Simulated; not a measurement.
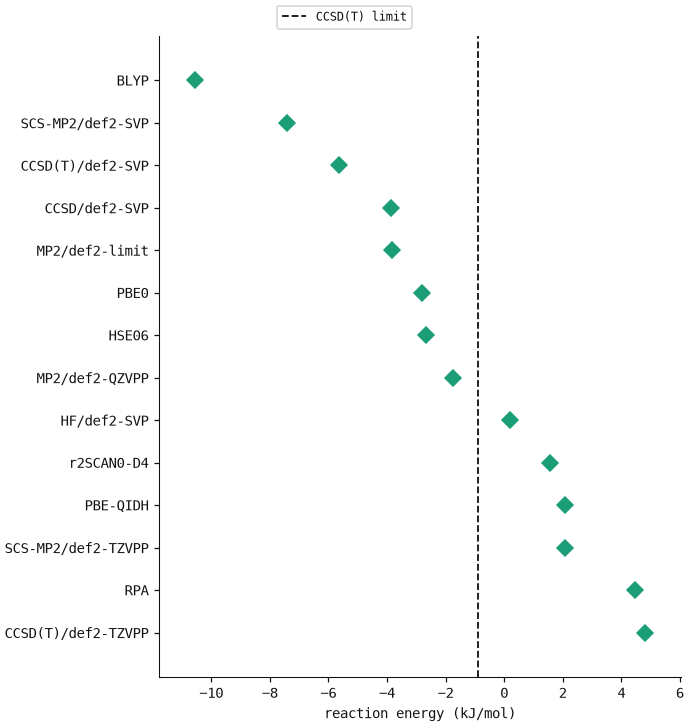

Electronic reaction energy of CH₅ClOSSi (CO[SiH](S)Cl) + C₂H₆OSn (C[O][Sn][CH3]) [singlet] → CH₅ClSSi (C[SiH](S)Cl) + C₂H₆O₂Sn (C[O][Sn][O]C) [singlet] (SMILES in brackets) at several levels (functionals in def2-TZVPP unless a basis is named), isolated molecules at PBE0-D4 triple-zeta geometries, minima by their frequencies, no zero-point or thermal terms. The line is frozen-core CCSD(T) at the basis limit (MP2 extrapolated from triple and quadruple zeta, plus CCSD(T) less MP2 in a smaller set). PBE-QIDH and RPA hold a correlation term that converges slowly with the basis, so part of the distance to the limit is basis error. No dispersion term is added to BLYP, PBE0, HSE06 and PBE-QIDH. The distance of SCS-MP2/def2-SVP, CCSD(T)/def2-SVP, CCSD/def2-SVP, MP2/def2-QZVPP, HF/def2-SVP, SCS-MP2/def2-TZVPP and CCSD(T)/def2-TZVPP to the limit includes basis error. Core potentials past Kr. The limit lies 5.7 kJ/mol from CCSD(T)/def2-TZVPP, so the line itself is uncertain by a part of that.

Question: What range do the values span, the line included?

Answer: From −10.5 kJ/mol (BLYP) to 4.8 kJ/mol (CCSD(T)/def2-TZVPP).

Question: What do zero-point energy and temperature add?

Answer: Zero-point change 0.5 kJ/mol; at 298.15 K and 1 bar the CCSD(T) limit plus thermal terms gives an enthalpy of reaction of −0.3 and a free energy of 1.1 kJ/mol (harmonic PBE0-D4 modes, ideal gas).

Note: outer-core shells are correlated without core-valence functions, which makes the correlated values less sure; spin-orbit coupling is left out, and with Sn it can shift these values; one conformer of each flexible molecule.
